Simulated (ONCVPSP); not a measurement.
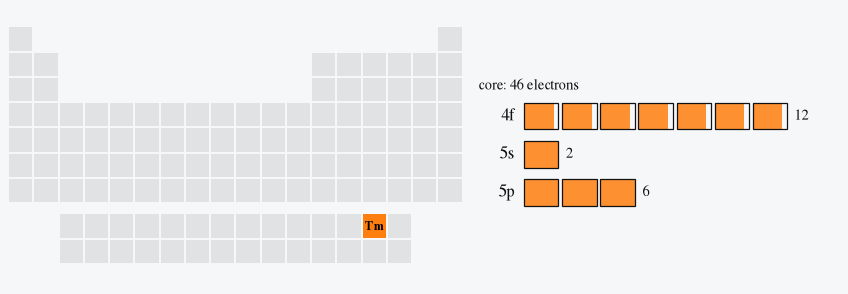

Figure 1. Left, the place of thulium in the periodic table; right, the valence shells of the reference configuration: a box for each of the 2l + 1 orbitals, shaded by the share of the shell that is filled, with the electron count at the right.

# Run report: Tm, pseudopotential generation (part 1 of 2)

System: thulium (Tm, Z = 69), core [Kr] 4d10, reference valence 4f12 5s2 5p6 (an ion of charge +3), valence charge 23.
Method: ONCV potential, LDA (Perdew-Wang 92), fully relativistic, made with ONCVPSP 4.0.1.

**Results in brief**

- outcome: generated, with a ghost state
- cutoffs needed: 292 Ha and 385 Ha (the cutoffs at which the residual kinetic energy of the hardest occupied pseudo-wave falls to 1 and 0.1 mHa per electron)
- ghost test: GHOST(-) flagged for s at -94.1 eV; GHOST(+) flagged for p3/2 at 132.2 eV, p1/2 at 147.4 eV
- largest excitation error: -37 meV (all-electron minus pseudo) for 4f13 5s2 5p6 6s2, out of 4 test configurations
- rms error of d²Exc/dni dnj: 10.28 mHa without and 6.16 mHa with the model core
- range over which the phases arctan(r R′/R) at the test radius agree within 0.05 rad (a looser test near the poles than one of phase shifts): p3/2: up to about 4.3 Ha; p1/2: up to about 4.8 Ha; d5/2: up to about 1.7 Ha; d3/2: up to about 1.2 Ha; f7/2: over the whole range computed; f5/2: over the whole range computed; s: not judged, the stored energies step over a narrow level
- hardware: 1 CPU thread, shared host
- wall time: 8.9 s

**Notes**

The potential has a bound ghost state, so it can't be used as it stands. Warnings of the program, in the generation or the tests: wellstate: moderately localized bound state found for n= 5 l= 2; wellstate: negative energy specified for n= 6 l= 0; wellstate: negative energy specified for n= 6 l= 1.

**Input file**
```
# ATOM AND REFERENCE CONFIGURATION
# atsym  z   nc   nv     iexc    psfile
  Tm 69.00    9    3  -001012      upf
#
#   n    l    f
    1    0    2.00
    2    0    2.00
    2    1    6.00
    3    0    2.00
    3    1    6.00
    3    2   10.00
    4    0    2.00
    4    1    6.00
    4    2   10.00
    4    3   12.00
    5    0    2.00
    5    1    6.00
#
# PSEUDOPOTENTIAL AND OPTIMIZATION
# lmax
    3
#
#   l,   rc,      ep,       ncon, nbas, qcut
    0    1.55    0.00    4    9    6.50
    1    2.00    0.00    5    8    6.50
    2    2.00    0.14    3    7    5.40
    3    0.96    0.00    4    8   13.00
#
# LOCAL POTENTIAL
# lloc, lpopt,  rc(5),   dvloc0
    4    5    0.90    6.00
#
# VANDERBILT-KLEINMAN-BYLANDER PROJECTORs
# l, nproj, debl
    0    2    1.80
    1    2    1.50
    2    1    1.90
    3    2    1.70
#
# MODEL CORE CHARGE
# icmod, fcfact, rcfact
    2    0.20    0.65
#
# LOG DERIVATIVE ANALYSIS
# epsh1, epsh2, depsh
   -5.00    5.00    0.04
#
# OUTPUT GRID
# rlmax, drl
    6.00    0.01
#
# TEST CONFIGURATIONS
# ncnf
    4
# nvcnf
#   n    l    f
    4
    4    3   13.00
    5    0    2.00
    5    1    6.00
    6    0    2.00
#
    4
    4    3   13.00
    5    0    2.00
    5    1    6.00
    6    0    1.00
#
    3
    4    3   13.00
    5    0    2.00
    5    1    6.00
#
    4
    4    3   13.00
    5    0    2.00
    5    1    6.00
    6    0    1.50
#
```

Run as:
```bash
oncvpspr.x < Tm.dat > Tm.out
```

**The program's output (extracts)**
```
ONCVPSP  (Optimized Norm-Conservinng Vanderbilt PSeudopotential)
relativistic version 4.0.1

#   n    l    f        energy (Ha)
    1    0    2.00    -2.1755560D+03
    2    0    2.00    -3.6790705D+02
    2    1    6.00    -3.1484897D+02    -3.5083013D+02
    3    0    2.00    -8.3640791D+01
    3    1    6.00    -6.8520013D+01    -7.6114431D+01
    3    2   10.00    -5.3979896D+01    -5.5640836D+01
    4    0    2.00    -1.7454258D+01
    4    1    6.00    -1.2702074D+01    -1.4428148D+01
    4    2   10.00    -7.3992679D+00    -7.7140832D+00
    4    3   12.00    -1.3037667D+00    -1.3507097D+00
    5    0    2.00    -3.0877834D+00
    5    1    6.00    -2.0090727D+00    -2.2415408D+00

Reference configufation results
  iterations    24
  all-electron total energy (Ha)   -1.35720195D+04

Begin loop to  construct optimized pseudo wave functions
and semi-local pseudopoentials for all angular momenta

WARNING wellstate: negative energy specified for n= 6 l=  0
WARNING scattering state with energy  0.25000000
WARNING will be used for the first projector

   Wellstate for l =  0  n =  7 kap= -1
     eigenvalue =   0.2500
     asymptotic potential =   0.7500
     half-point radius =  2.7414

Calculating optimized projector #   1

 for l=   0

    Fraction of norm inside rc  0.818026
    Optimizing pswf for qcut=   6.50 a_B^-1,  ecut=  21.13 Ha
    Residual kinetic energy error=  1.63D-04 Ha

    Energy error per electron        Cutoff
         Ha          eV             Ha
         0.01000     0.27211       14.51
         0.00100     0.02721       18.35
         0.00010     0.00272       27.24
         0.00001     0.00027       95.18

Calculating optimized projector #   2

 for l=   0

    Fraction of norm inside rc  0.027785
    Optimizing pswf for qcut=   6.50 a_B^-1,  ecut=  21.13 Ha
    Residual kinetic energy error=  7.70D-05 Ha

    Energy error per electron        Cutoff
         Ha          eV             Ha
         0.01000     0.27211       11.69
         0.00100     0.02721       16.67
         0.00010     0.00272       20.69
         0.00001     0.00027       46.94

WARNING wellstate: negative energy specified for n= 6 l=  1
WARNING scattering state with energy  0.25000000
WARNING will be used for the first projector

   Wellstate for l =  1  n =  7 kap= -2
     eigenvalue =   0.2500
     asymptotic potential =   0.7500
     half-point radius =  3.9175

Calculating optimized projector #   1

 for l=   1

    Fraction of norm inside rc  0.870728
    Optimizing pswf for qcut=   6.51 a_B^-1,  ecut=  21.17 Ha
    Residual kinetic energy error=  5.33D-05 Ha

    Energy error per electron        Cutoff
         Ha          eV             Ha
         0.01000     0.27211        7.32
         0.00100     0.02721       16.01
         0.00010     0.00272       20.07
         0.00001     0.00027       44.34

Calculating optimized projector #   2

 for l=   1

    Fraction of norm inside rc  0.057545
    Optimizing pswf for qcut=   6.51 a_B^-1,  ecut=  21.17 Ha
    Residual kinetic energy error=  3.99D-05 Ha

    Energy error per electron        Cutoff
         Ha          eV             Ha
         0.01000     0.27211        5.71
         0.00100     0.02721       14.66
         0.00010     0.00272       19.50
         0.00001     0.00027       31.83

   Wellstate for l =  1  n =  7 kap=  1
     eigenvalue =  -0.7415

Calculating optimized projector #   1

 for l=   1

    Fraction of norm inside rc  0.911597
    Optimizing pswf for qcut=   6.51 a_B^-1,  ecut=  21.17 Ha
    Residual kinetic energy error=  4.16D-05 Ha

    Energy error per electron        Cutoff
         Ha          eV             Ha
         0.01000     0.27211        7.13
         0.00100     0.02721       14.57
         0.00010     0.00272       19.47
         0.00001     0.00027       43.27

Calculating optimized projector #   2

 for l=   1

    Fraction of norm inside rc  0.067949
    Optimizing pswf for qcut=   6.51 a_B^-1,  ecut=  21.17 Ha
    Residual kinetic energy error=  4.06D-05 Ha

    Energy error per electron        Cutoff
         Ha          eV             Ha
         0.01000     0.27211        6.43
         0.00100     0.02721       12.68
         0.00010     0.00272       19.31
         0.00001     0.00027       33.40

WARNING wellstate: moderately localized bound state found for n= 5 l=  2
WARNING scattering state with energy  0.05000000
WARNING will be used for the first projector

   Wellstate for l =  2  n =  7 kap= -3
     eigenvalue =   0.0500
     asymptotic potential =   0.5500
     half-point radius =  7.1199

Calculating optimized projector #   1

 for l=   2

    Fraction of norm inside rc  0.070147
    Optimizing pswf for qcut=   5.40 a_B^-1,  ecut=  14.59 Ha
    Residual kinetic energy error=  6.41D-06 Ha

    Energy error per electron        Cutoff
         Ha          eV             Ha
         0.01000     0.27211        6.84
         0.00100     0.02721        9.75
         0.00010     0.00272       12.13
         0.00001     0.00027       14.30

   Wellstate for l =  2  n =  5 kap=  2
     eigenvalue =   0.1400

Calculating optimized projector #   1

 for l=   2

    Fraction of norm inside rc  0.553667
    Optimizing pswf for qcut=   5.40 a_B^-1,  ecut=  14.59 Ha
    Residual kinetic energy error=  2.02D-05 Ha

    Energy error per electron        Cutoff
         Ha          eV             Ha
         0.01000     0.27211        8.24
         0.00100     0.02721       10.90
         0.00010     0.00272       13.21
         0.00001     0.00027       18.04

   Wellstate for l =  3  n =  5 kap= -4
     eigenvalue =   0.3962
     asymptotic potential =   0.8962
     half-point radius =  2.1665

Calculating optimized projector #   1

 for l=   3

    Fraction of norm inside rc  0.764645
    Optimizing pswf for qcut=  13.01 a_B^-1,  ecut=  84.69 Ha
    Residual kinetic energy error=  3.42D-02 Ha

    Energy error per electron        Cutoff
         Ha          eV             Ha
         0.01000     0.27211      172.42
         0.00100     0.02721      291.33
         0.00010     0.00272      383.20

Calculating optimized projector #   2

 for l=   3

    Fraction of norm inside rc  0.040021
    Optimizing pswf for qcut=  13.01 a_B^-1,  ecut=  84.69 Ha
    Residual kinetic energy error=  4.77D-03 Ha

    Energy error per electron        Cutoff
         Ha          eV             Ha
         0.01000     0.27211       79.63
         0.00100     0.02721      114.73
         0.00010     0.00272      206.99
         0.00001     0.00027      316.96

   Wellstate for l =  3  n =  5 kap=  3
     eigenvalue =   0.3493

Calculating optimized projector #   1

 for l=   3

    Fraction of norm inside rc  0.774974
    Optimizing pswf for qcut=  13.01 a_B^-1,  ecut=  84.69 Ha
    Residual kinetic energy error=  3.58D-02 Ha

    Energy error per electron        Cutoff
         Ha          eV             Ha
         0.01000     0.27211      175.07
         0.00100     0.02721      292.08
         0.00010     0.00272      384.76

Calculating optimized projector #   2

 for l=   3

    Fraction of norm inside rc  0.038887
    Optimizing pswf for qcut=  13.01 a_B^-1,  ecut=  84.69 Ha
    Residual kinetic energy error=  4.93D-03 Ha

    Energy error per electron        Cutoff
         Ha          eV             Ha
         0.01000     0.27211       79.83
         0.00100     0.02721      116.12
         0.00010     0.00272      207.72
         0.00001     0.00027      310.13

Construct Vanderbilt / Kleinmman-Bylander projectors

B matrix Hermiticity error, ll=  0  kap= -1
   1   2   -3.1612D-04

  Orthonormal projector coefficients  1.6990E+01  2.0173E+00

B matrix Hermiticity error, ll=  1  kap= -2
   1   2   -1.8941D-04

  Orthonormal projector coefficients  1.1619E+01  1.3055E+00

B matrix Hermiticity error, ll=  1  kap=  1
   1   2   -2.2565D-04

  Orthonormal projector coefficients  1.1325E+01  1.3206E+00

B matrix Hermiticity error, ll=  3  kap= -4
   1   2    3.5878D-04

  Orthonormal projector coefficients -3.0668E+01 -1.5190E+01

B matrix Hermiticity error, ll=  3  kap=  3
   1   2    3.6945D-04

  Orthonormal projector coefficients -3.0661E+01 -1.5271E+01

 Orthonormal scalar projector coefficients, l =  1
  1.1505E+01  1.3193E+00  6.8520E-03  1.3029E-04

 Orthonormal spin-orbit projector coefficients, l =  1
  6.6202E-01 -5.2554E-01  5.2840E-02 -2.9484E-03

 Orthonormal scalar projector coefficients, l =  2
  4.9197E+00  2.4037E-04

 Orthonormal spin-orbit projector coefficients, l =  2
  2.0788E-01 -3.7924E-03

 Orthonormal scalar projector coefficients, l =  3
 -3.0663E+01 -1.5225E+01 -1.7045E-03 -6.0358E-06

 Orthonormal spin-orbit projector coefficients, l =  3
 -1.3727E-01  1.1970E-01  3.9611E-02 -8.1997E-04

Model core correction analysis
  based on d2Exc/dn_idn_j

d2excae - all-electron derivatives

   -1.825222D-02   -9.684559D-03   -7.385479D-03
   -9.684505D-03   -1.918108D-02   -1.721480D-02
   -7.385433D-03   -1.721479D-02   -1.762768D-02

d2excps - pseudofunction derivatives with no core correction

   -4.220889D-02   -1.759724D-02   -1.289956D-02
   -1.759719D-02   -2.684398D-02   -2.395091D-02
   -1.289950D-02   -2.395088D-02   -2.412710D-02

rms 2nd derivative error    1.028303E-02

amplitude prefactor, scale prefactor
    2.3362    1.4631

d2excps - pseudofunction derivatives with core correction

   -3.113335D-02   -1.446086D-02   -1.091284D-02
   -1.446075D-02   -2.434093D-02   -2.224505D-02
   -1.091272D-02   -2.224496D-02   -2.294733D-02

rms 2nd derivative error    6.164069E-03

Pseudoatom total energy -211.160674

Diagnostic tests using Vanderbilt-Kleinman-Bylander pseudopotentials
  relativistic with J = L +/- 1/2 projectors

   l  kap   rcore       rmatch      e in        delta e    norm test   slope test

   0  -1   1.5530211   1.6001742  -3.0877834   0.0000238   1.0004261   1.0004515
   0  -1   1.5530211   1.6001742   0.2500000   0.0000497   1.0003873   1.0003873

   1  -2   2.0085864   2.0695715  -2.0090727  -0.0000030   1.0000999   1.0001108
   1   1   2.0085864   2.0695715  -2.2415408  -0.0000001   1.0001185   1.0001180
   1  -2   2.0085864   2.0695715   0.2500000   0.0000245   1.0002646   1.0002646
   1   1   2.0085864   2.0695715   0.2212729   0.0000279   1.0002336   1.0002336

   2  -3   2.0085864   2.0695715   0.0500000  -0.0000032   0.9999954   0.9999954
   2   2   2.0085864   2.0695715  -0.9375801  -0.0000117   1.0000010   1.0000010

   3  -4   0.9623629   0.9915824  -1.3037667  -0.0000262   1.0003832   1.0004480
   3   3   0.9623629   0.9915824  -1.3507097   0.0001034   1.0004441   1.0002647
   3  -4   0.9623629   0.9915824   0.3962332  -0.0000118   1.0007007   1.0007007
   3   3   0.9623629   0.9915824   0.3925503  -0.0000100   1.0007080   1.0007080

Diagnostic tests using Vanderbilt-Kleinman-Bylander pseudopotentials
  relativistic with scalar and spin-orbit non-local projectors

   l  kap   rcore       rmatch      e in        delta e    norm test   slope test

   0  -1   1.5530211   1.6001742  -3.0877834   0.0000238   1.0004261   1.0004515
   0  -1   1.5530211   1.6001742   0.2500000   0.0000497   1.0003873   1.0003873

   1  -2   2.0085864   2.0695715  -2.0090727  -0.0004665   1.0002206   0.9999146
   1   1   2.0085864   2.0695715  -2.2415408  -0.0004407   1.0002041   0.9999690
   1  -2   2.0085864   2.0695715   0.2500000  -0.0000518   1.0001895   1.0001895
   1   1   2.0085864   2.0695715   0.2212729   0.0000180   1.0002175   1.0002175

   2  -3   2.0085864   2.0695715   0.0500000  -0.0001087   0.9999948   0.9999948
   2   2   2.0085864   2.0695715  -0.9375801  -0.0001007   1.0000124   1.0000124
```

(Continued in part 2.)
